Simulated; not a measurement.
# Na3Nb: the cost of one run

Computed with an electronic-structure code (DFT PBE, scalar-relativistic, plane waves, PAW, unless a step's input says otherwise).

**1. The starting structure**

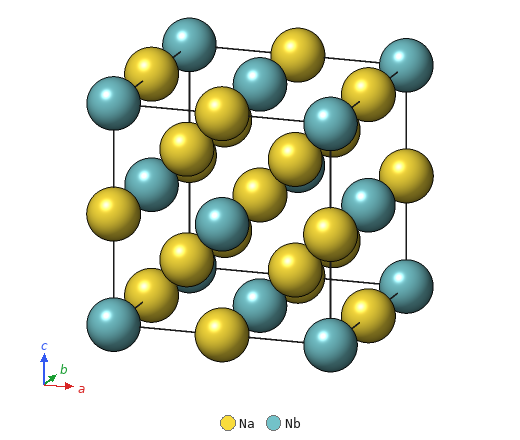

The starting structure, seen slightly off an axis (sodium yellow, niobium teal). Atoms on the faces are drawn again on the opposite ones. The cell drawn here is the conventional one.

Coordinates:

```cif
data_structure
_symmetry_space_group_name_H-M 'P 1'
_symmetry_Int_Tables_number 1
_cell_length_a 5.0137
_cell_length_b 5.0137
_cell_length_c 5.0137
_cell_angle_alpha 60.000
_cell_angle_beta 60.000
_cell_angle_gamma 60.000
_cell_volume 89.11
loop_
_atom_site_label
_atom_site_type_symbol
_atom_site_fract_x
_atom_site_fract_y
_atom_site_fract_z
_atom_site_occupancy
Na1 Na 0.50000 0.50000 0.50000 1
Na2 Na 0.25000 0.25000 0.25000 1
Na3 Na 0.75000 0.75000 0.75000 1
Nb1 Nb 0.00000 0.00000 0.00000 1
```

This is candidate A: BiF3 (D0_3) type (Fm-3m, No. 225).

(A quick probe on a coarse mesh, which set the mesh and smearing, is not shown.)

**3. Coarse relaxation (candidate A)**

File input.yaml:

```yaml
crystal:
  lattice:
    - [0.0, 3.5451945131, 3.5451945131]
    - [3.5451945131, 0.0, 3.5451945131]
    - [3.5451945131, 3.5451945131, 0.0]
  atoms:
    - { symbol: Na, position: [0.5, 0.5, 0.5] }
    - { symbol: Na, position: [0.25, 0.25, 0.25] }
    - { symbol: Na, position: [0.75, 0.75, 0.75] }
    - { symbol: Nb, position: [0.0, 0.0, 0.0] }
basis:
  ecutwfc: 420
kpoints:
  mp_grid: { grid: [4, 4, 4] }
hamiltonian:
  xc: pbe
scf:
  occupations: { method: gaussian, width: 0.1 }
  lower_state_search: "off"
output:
  forces: true
  stress: true
  eigenvalues: true
relax:
  adjacent_minimum: "off"
  f_tol: 0.04
  max_steps: 70
  cell: { stress_tol: 0.4 }
```

The run is started by

```bash
> dft run input.yaml --threads 1 --pin off --max-ram 2560MiB --backend cpu --events-out ev --progress --plain --runs-dir out
```

Q: Estimate wall time and peak memory on 1 thread of Intel Xeon 6975P-C (Granite Rapids), shared host.

About 2.8 s, with a peak of 0.4 GiB.
